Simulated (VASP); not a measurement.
## How biaxial strain in the (001) plane changes Cu

How do stress and energy of Cu follow biaxial strain in the (001) plane?

Calculated with VASP 6.6.1; PBEsol; plane waves and PAW (Cu), in the first sound run; inputs show where later runs differ.

## 1. Starting point

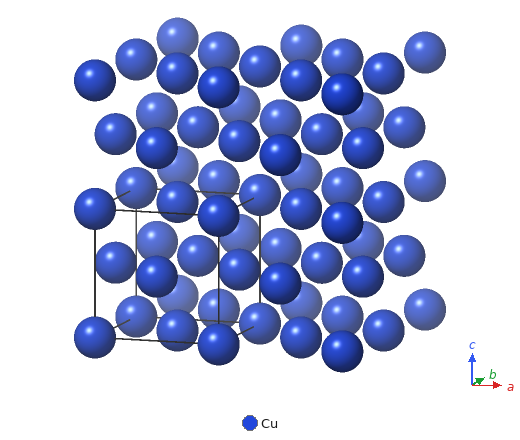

The cell as given, slightly off an axis (copper blue). 2×2×2 cells are drawn. This picture shows the conventional cell, with its axes. Some periodic images of atoms are drawn too.

As a file:

```xyz
1
Lattice="0.0000 1.8050 1.8050 1.8050 0.0000 1.8050 1.8050 1.8050 0.0000" Properties=species:S:1:pos:R:3 pbc="T T T"
Cu    0.0000    0.0000    0.0000
```

## 2. Relax the crystal, PBEsol

The series starts from the cell that this level prefers, so that zero strain is near zero stress.

This step took 2 runs in a row; the last is shown.

Level: PBEsol; plane waves and PAW (Cu).

Contents of INCAR:

```
SYSTEM = Cu
PREC = Accurate
ENCUT = 450
EDIFF = 1E-07
NELM = 120
ISMEAR = 1
SIGMA = 0.15
LREAL = .FALSE.
ALGO = Normal
GGA = PS
NBANDS = 11
LASPH = .TRUE.
LORBIT = 11
LWAVE = .FALSE.
LCHARG = .FALSE.
KPAR = 8
IBRION = 2
NSW = 40
ISIF = 3
EDIFFG = -0.005
POTIM = 0.4
```

Contents of POSCAR:

```
Cu
1.0
    0.0000000000      1.7821378962      1.7821378962
    1.7821378962      0.0000000000      1.7821378962
    1.7821378962      1.7821378962      0.0000000000
Cu
1
Direct
    0.0000000000      0.0000000000      0.0000000000
```

Contents of KPOINTS:

```
Automatic mesh
0
Gamma
28 28 28
0 0 0
```

PAW data sets: Cu (PBE family, release 64).

Started as:

```
> mpirun -np 8 vasp_std
```

Output:

```text
[banner, memory and clock lines left out]
running    8 mpi-ranks, on    1 nodes
[...]
|                                                                             |
|           W    W    AA    RRRRR   N    N  II  N    N   GGGG   !!!           |
|           W    W   A  A   R    R  NN   N  II  NN   N  G    G  !!!           |
|           W    W  A    A  R    R  N N  N  II  N N  N  G       !!!           |
|           W WW W  AAAAAA  RRRRR   N  N N  II  N  N N  G  GGG   !            |
|           WW  WW  A    A  R   R   N   NN  II  N   NN  G    G                |
|           W    W  A    A  R    R  N    N  II  N    N   GGGG   !!!           |
|                                                                             |
|     For optimal performance we recommend to set                             |
|       NCORE = 2 up to number-of-cores-per-socket                            |
|     NCORE specifies how many cores store one orbital (NPAR=cpu/NCORE).      |
|     This setting can greatly improve the performance of VASP for DFT.       |
[...]
DAV:   4    -0.540699069728E+01   -0.56371E-02   -0.56364E-02 15199   0.242E+00
[...]
DAV:  10    -0.430815139657E+01   -0.80959E-05   -0.31757E-05 18991   0.934E-02    0.587E-03
DAV:  11    -0.430815249976E+01   -0.11032E-05   -0.52874E-07 15954   0.127E-02    0.335E-04
DAV:  12    -0.430815250655E+01   -0.67917E-08   -0.94935E-09  8323   0.172E-03
   1 F= -.43081525E+01 E0= -.43082761E+01  d E =-.430815E+01
[...]
N       E                     dE             d eps       ncg     rms          rms(c)
DAV:   1    -0.430832403834E+01   -0.17154E-03   -0.28853E-03 16134   0.121E+00    0.107E-01
DAV:   2    -0.430821062785E+01    0.11341E-03   -0.22818E-03 15837   0.935E-01    0.418E-02
DAV:   3    -0.430815981724E+01    0.50811E-04   -0.34739E-04 15830   0.376E-01    0.150E-02
DAV:   4    -0.430815522691E+01    0.45903E-05   -0.55300E-06 16698   0.245E-02    0.524E-04
DAV:   5    -0.430815518340E+01    0.43512E-07   -0.32640E-08  9666   0.187E-03
   2 F= -.43081552E+01 E0= -.43082790E+01  d E =-.267685E-05
 trial-energy change:   -0.000003  1 .order   -0.000002   -0.000006    0.000002
 step:   0.8295(harm=  0.7831)  dis= 0.00000  next Energy=    -4.308155 (dE=-0.282E-05)
 reached required accuracy - stopping structural energy minimisation
```

It took 8.4 s on 8 MPI ranks of Intel Xeon Platinum 8488C (Sapphire Rapids), shared host; peak memory 1.3 GiB; 62 s of CPU time.

Lines that name or quote the potential files are left out of all logs, and their timing lines are given in words.

From OUTCAR (step 2):

```text
  Total        0.0020279      0.0020279      0.0020279      0.0000000     -0.0000000     -0.0000000
  in kB        0.2872514      0.2872514      0.2872514      0.0000000     -0.0000000     -0.0000000
  external PRESSURE =       0.2872514 kB  Pullay stress =       0.0000000 kB

 POSITION                                       TOTAL-FORCE (eV/Angst)
 -----------------------------------------------------------------------------------
      1.78163      1.78163     -0.00000         0.000000      0.000000      0.000000
 -----------------------------------------------------------------------------------
    total drift:                                0.000000      0.000000     -0.000000

  FREE ENERGIE OF THE ION-ELECTRON SYSTEM (eV)
  ---------------------------------------------------
  free  energy   TOTEN  =        -4.3081551834 eV

  energy  without entropy=       -4.3085265716  energy(sigma->0) =       -4.30827898

 reached required accuracy - stopping structural energy minimisation

[... 3 further parts left out ...]
[key lines of the parts left out:]
E-fermi :   7.9510
```

Numbers from this step:

- energy(sigma→0) of the program: -4.3083 eV
- stress, compression positive: xx, yy, zz 0.03, 0.03, 0.03 GPa
- volume: 11.311 Å³
- ionic steps: 2

## 3. Strain along the normal, PBEsol

One member in full: the plane is strained by 2 %, and the strain along the normal is moved by secant steps until the normal stress is under 0.012 GPa or five steps are spent; the atoms relax at each step.

This step took 3 runs, each at a new trial strain with the atoms of the one before; the last is shown.

Level: PBEsol; plane waves and PAW (Cu).

Changes to INCAR since step 2:

```diff
@@ -15,7 +15,7 @@
 LCHARG = .FALSE.
-KPAR = 8
-IBRION = 2
-NSW = 40
-ISIF = 3
-EDIFFG = -0.005
-POTIM = 0.4
+KPAR = 2
+IBRION = 1
+NSW = 25
+ISIF = 2
+EDIFFG = -0.004
+POTIM = 0.3
```

Contents of POSCAR:

```
Cu
1.0
    0.0000000000      1.8172670490      1.7323147320
    1.8172670490      0.0000000000      1.7323147320
    1.8172670490      1.8172670490      0.0000000000
Cu
1
Direct
    0.0000000000      0.0000000000      0.0000000000
```

KPOINTS is that of step 2.

Started as:

```
> mpirun -np 2 vasp_std
```

Output:

```text
[banner, memory and clock lines left out]
running    2 mpi-ranks, on    1 nodes
[...]
[... a notice as in an earlier step ...]

 LDA part: xc-table for (Slater+PW92), standard interpolation
 POSCAR, INCAR and KPOINTS ok, starting setup
[...]
entering main loop
       N       E                     dE             d eps       ncg     rms          rms(c)
DAV:   1     0.370103916755E+02    0.37010E+02   -0.50580E+03 39473   0.152E+03
DAV:   2    -0.443931456519E+01   -0.41450E+02   -0.38441E+02 36871   0.192E+02
DAV:   3    -0.539372225162E+01   -0.95441E+00   -0.94719E+00 41023   0.363E+01
DAV:   4    -0.539957305184E+01   -0.58508E-02   -0.58500E-02 40047   0.247E+00
[...]
DAV:  10    -0.430475885092E+01   -0.72722E-05   -0.35627E-05 51261   0.101E-01    0.578E-03
DAV:  11    -0.430475997471E+01   -0.11238E-05   -0.49134E-07 41649   0.121E-02    0.388E-04
DAV:  12    -0.430475997102E+01    0.36905E-08   -0.11566E-08 21653   0.196E-03
   1 F= -.43047600E+01 E0= -.43048108E+01  d E =-.430476E+01
 BRION: g(F)=  0.000E+00 g(S)=  0.000E+00
 reached required accuracy - stopping structural energy minimisation
```

The job ended after 42 s (2 MPI ranks; peak memory 0.53 GiB).

Parts of OUTCAR (step 3):

```text
  Total       -0.1898770     -0.1898770      0.0000576      0.0000000      0.0000000     -0.0000000
  in kB      -26.5881889    -26.5881889      0.0080686      0.0000000      0.0000000     -0.0000000
  external PRESSURE =     -17.7227697 kB  Pullay stress =       0.0000000 kB

 POSITION                                       TOTAL-FORCE (eV/Angst)
 -----------------------------------------------------------------------------------
      0.00000      0.00000      0.00000         0.000000      0.000000      0.000000
 -----------------------------------------------------------------------------------
    total drift:                               -0.000000      0.000000      0.000000

  FREE ENERGIE OF THE ION-ELECTRON SYSTEM (eV)
  ---------------------------------------------------
  free  energy   TOTEN  =        -4.3047599710 eV

  energy  without entropy=       -4.3049123135  energy(sigma->0) =       -4.30481075

[... 1 part as in an earlier step ...]

[... 3 further parts left out ...]
[key lines of the parts left out:]
E-fermi :   7.8033
```

This run gave:

```
energy(sigma→0) of the program : -4.3048 eV
stress, compression positive   : xx, yy, zz -2.66, -2.66, 0.00 GPa
ionic steps                    : 1
```

## 4. The whole series

The other members went through these steps as far as the tables show, with the same cutoff and, step by step, the same mesh; 26 runs are not shown. The session took 0.63 core hours (wall time by ranks) on a shared machine.

| in-plane strain (%) | strain along the normal (%) | in-plane stress, tension positive (GPa) | energy above the unstrained row (meV/atom) |
| --- | --- | --- | --- |
| -2.000 | 2.658 | -3.898 | 6.144 |
| -1.500 | 1.991 | -2.841 | 3.520 |
| -1.000 | 1.340 | -1.822 | 1.658 |
| -0.500 | 0.686 | -0.872 | 0.491 |
| 0 | 0.015 | -0.016 | 0.000 |
| 0.500 | -0.652 | ? | ? |
| 1.000 | -1.358 | 1.468 | 0.744 |
| 1.500 | -2.063 | 2.089 | 1.846 |
| 2.000 | -2.768 | 2.659 | 3.419 |

## 5. A fit to the known rows

A least-squares parabola through the 8 rows shown, with e the strain in %: stress = − 0.1510 e² + 1.641 e − 0.02324 (GPa), r.m.s. residual 0.0094 GPa.

For the withheld row, e = 0.5, the fit gives 0.759 GPa.

## 6. The withheld row

The calculation gives 0.798 GPa, so the prediction is 0.039 GPa too low, more than twice the residual of the fit.

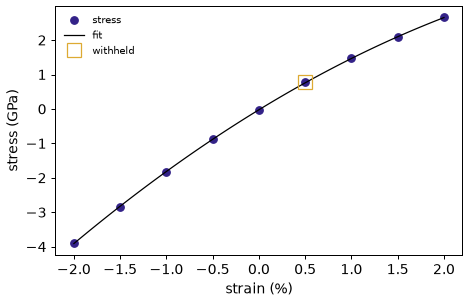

The rows, the fit and the withheld row.

Slopes at zero strain, from cubics through all rows: strain ratio -1.344, stress over strain 165 GPa.

## 7. Summary of results

```json
{"error of the predicted stress": "-0.039 GPa", "ratio of normal to in-plane strain": "-1.344", "biaxial modulus": "165 GPa"}
```

As a check, the curvature of the energy gives 169 GPa for the same modulus (energy per volume = M × strain²), 2 % from the slope of the stress. The energy also has a linear term worth 0.27 GPa that the stress column lacks, a mark of the finite basis or of the smearing. These are static values: temperature and zero-point motion are left out. In a metal the slopes also depend on mesh and smearing, which were held through the series.

[Lines on the potential files, build, host, timing and source positions are cut from VASP's logs without a mark.]

[Logs are printed without paths, hosts, clocks, repeated set-up lines and the standing remarks that a program may print on its own settings, such as how far it seeks lower states.]

[Hosts, paths, dates, database ids (printed as entryN), source tags and the programs' standing remarks are cut or masked in the printed files.]

[In band tables of VASP the shares of atoms and orbitals are scaled to a sum of 1 inside the atoms' spheres.]
